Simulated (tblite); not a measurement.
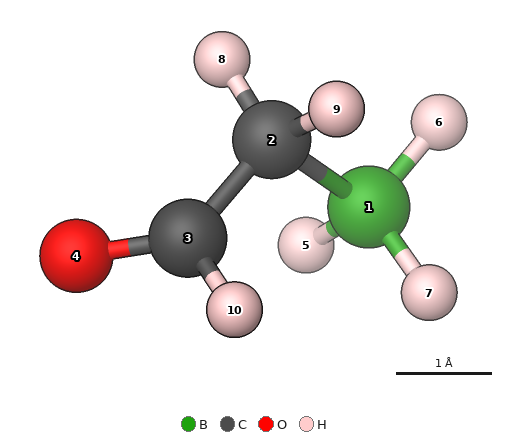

The structure as given in the input (ball-and-stick view, seen at a tilt; atoms are numbered from 1 in the order of the input).

**Frequency calculation of C2H6BO (charge −1)**

System: C2H6BO, charge −1, SMILES [BH3-]CC=O.
Method: GFN2-xTB, R-SCC (tblite 0.8.0).

The geometry was optimised with GFN2-xTB.

**The program's output**
```
E = -12.83228521 Eh, max gradient 2.84e-05 Eh/bohr
mode   frequency/cm^-1   IR/(km/mol)
   1         143.80          2.671
   2         164.39         12.259
   3         291.90          7.183
   4         502.40         20.971
   5         666.37         61.143
   6         734.77          2.579
   7         821.36         35.440
   8         916.15         29.708
   9         969.24         45.846
  10        1058.97        162.046
  11        1093.53        112.055
  12        1149.98        276.904
  13        1199.11         77.045
  14        1266.30         88.819
  15        1270.38         85.686
  16        1410.60         24.857
  17        1475.05         19.188
  18        1698.22        648.188
  19        2212.64        521.081
  20        2250.93        472.658
  21        2332.48        257.107
  22        2600.38        346.995
  23        2988.42         96.124
  24        2996.70        125.444
imaginary modes: 0, zero-point energy 0.073389 Eh = 192.6829 kJ/mol
```

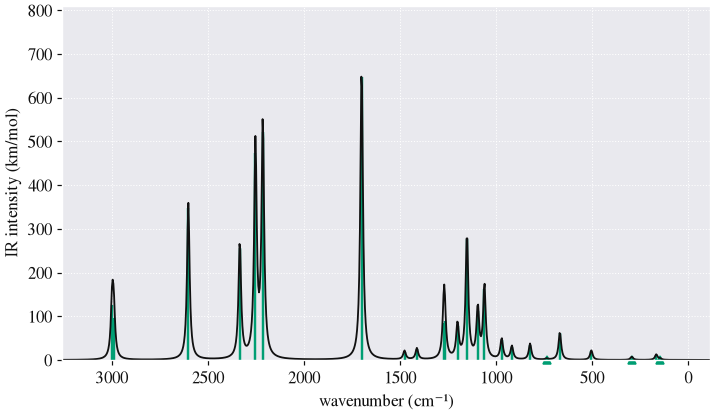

Harmonic infrared spectrum, unscaled: sticks (degenerate modes added up, dark ones marked on the axis) with a Lorentzian envelope of 16 cm⁻¹ full width, scaled to the tallest stick. 24 modes from 144 to 2997 cm⁻¹, none imaginary. The strongest line is at 1698 cm⁻¹ (648 km/mol).

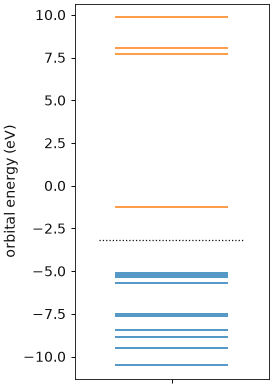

Orbital energies near the frontier; the dotted line parts filled from empty levels, and levels within 0.02 eV of each other stand side by side. Highest filled −5.11 eV, lowest empty −1.25 eV, 3.86 eV apart.

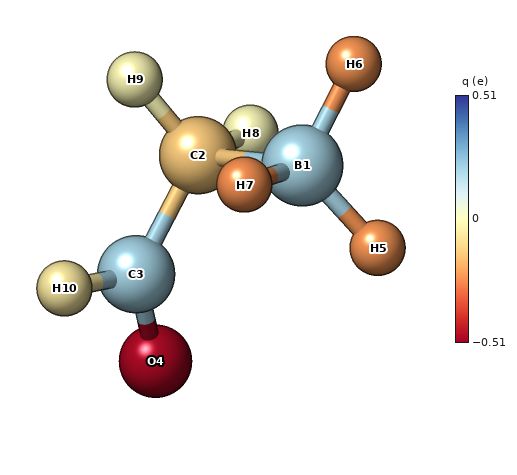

Mulliken charges, as the colour of each atom (ball-and-stick view, seen at a tilt; atoms are numbered from 1 in the order of the input). By element: B +0.21, C −0.14 to +0.21, O −0.48 and H −0.25 to −0.01 e.

This output came from the following input.

**Input (xtb_job.py)**
```python
import json
import numpy as np
from tblite.interface import Calculator
from tblite.interface import symbols_to_numbers
from ase.data import atomic_masses

symbols = list(map(str, np.loadtxt("molecule.xyz", skiprows=2, usecols=0, dtype=str, ndmin=1)))
numbers = np.array(symbols_to_numbers(symbols))
positions = np.loadtxt("molecule.xyz", skiprows=2, usecols=(1, 2, 3), ndmin=2) / 0.5291772

xtb = Calculator("GFN2-xTB", numbers, positions, charge=-1, uhf=0)
xtb.set("verbosity", 0)
xtb.set("accuracy", 0.01)
result = xtb.singlepoint()
h = 0.005  # bohr
n = positions.size
H, D = np.zeros((n, n)), np.zeros((n, 3))
for a in range(n):
    g, d = [], []
    for sign in (1, -1):
        x = positions.ravel().copy()
        x[a] += sign * h
        xtb.update(x.reshape(-1, 3))
        y = xtb.singlepoint()
        g.append(y.get('gradient').ravel())
        d.append(y.get('dipole'))
    H[a], D[a] = (g[0] - g[1]) / (2 * h), (d[0] - d[1]) / (2 * h)
mass = np.repeat(atomic_masses[numbers], 3)
H = (H + H.T) / 2 / np.sqrt(np.outer(mass, mass))
# project out translations and rotations
com = positions - atomic_masses[numbers] @ positions / atomic_masses[numbers].sum()
T = [np.tile(v, len(numbers)) for v in np.eye(3)] + [np.cross(com, v).ravel() for v in np.eye(3)]
U, sv, _ = np.linalg.svd((np.array(T) * np.sqrt(mass)).T)
Q = U[:, (sv > 1e-3 * sv.max()).sum():]
w, V = np.linalg.eigh(Q.T @ H @ Q)
freq = np.sign(w) * np.sqrt(np.abs(w)) * 5140.487
inten = (((Q @ V).T / np.sqrt(mass)) @ D) ** 2
inten = inten.sum(axis=1) * 974.88
print(f"E = {result.get('energy'):.8f} Eh, max gradient {np.abs(result.get('gradient')).max():.2e} Eh/bohr")
print("mode   frequency/cm^-1   IR/(km/mol)")
for i, (v, s) in enumerate(zip(freq, inten), 1):
    print(f"{i:4d} {v:14.2f} {s:14.3f}")
zpe = freq[freq > 0].sum() / 2 / 219474.63
print(f"imaginary modes: {(freq < -10).sum()}, zero-point energy {zpe:.6f} Eh = {zpe * 2625.4996:.4f} kJ/mol")
out = {k: np.asarray(result.get(k)).tolist() for k in ("energy", "gradient", "charges", "dipole", "orbital-energies", "orbital-occupations")}
out.update(symbols=symbols, positions=(positions * 0.529177210903).tolist(), frequencies=freq.tolist(), intensities=inten.tolist(), zpe=zpe)
json.dump(out, open("results.json", "w"))
```

**File molecule.xyz**
```
10
start geometry
B     -0.835460     0.825516    -0.279429
C     -0.055131    -0.477822     0.547953
C      1.173210    -0.712012    -0.146583
O      1.439997    -1.596727    -0.952653
H     -1.054146     0.521358    -1.425277
H     -1.871659     1.009999     0.322095
H     -0.133126     1.810745    -0.219835
H     -0.718477    -1.340278     0.538854
H      0.099980    -0.105238     1.557470
H      1.954812     0.064459     0.057404
```

Run as:
```bash
python xtb_job.py
```

**Summary**

| quantity | value |
| --- | --- |
| outcome | converged |
| total energy | −12.832285 hartree |
| basis functions | 22 |
| largest force | 0.002 eV/Å |
| HOMO | −5.11 eV |
| LUMO | −1.25 eV |
| zero-point energy | 0.073389 hartree |
| wavenumbers, lowest and highest | 144 and 2997 cm⁻¹ |
| hardware | 1 thread of Intel Xeon @ 2.70GHz, 189 GiB of memory available, shared host |
| wall time | 0.61 s |
| peak memory | 0.067 GiB |
